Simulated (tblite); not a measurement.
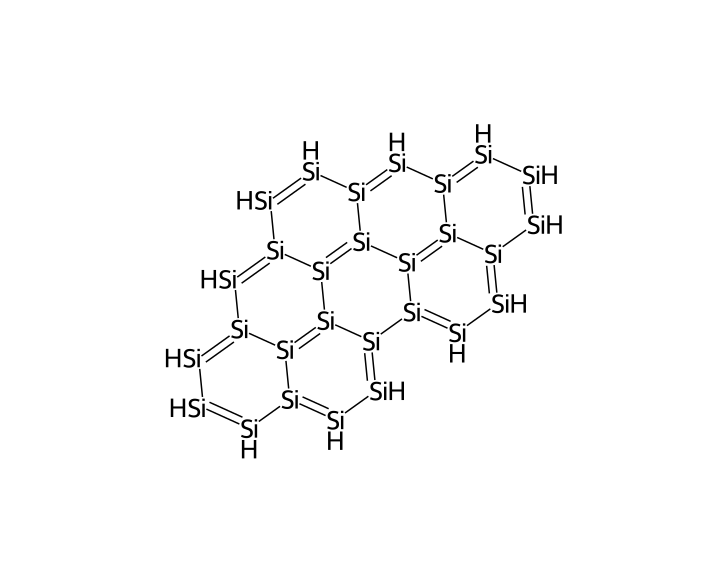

Source: calculation with tblite.

> Give its SMILES.

[siH]1[siH][si]2[siH][siH][si]3[si]4[siH][siH][si]5[siH][siH][siH][si]6[siH][si]7[siH][siH][si]8[siH][si]([siH]1)[si]2[si]3[si]8[si]7[si]4[si]56

> Give the formula, hydrogens included.

Si28H14.

> An optimisation with GFN2-xTB gave a structure of which point group?

C2.

The GFN2-xTB harmonic vibrations run behind this (42 atoms in its input) took 9.7 min (wall time) on 4 threads of Intel Xeon Platinum 8259CL, with a peak memory of 0.16 GiB. The host was shared, so the time is rough.
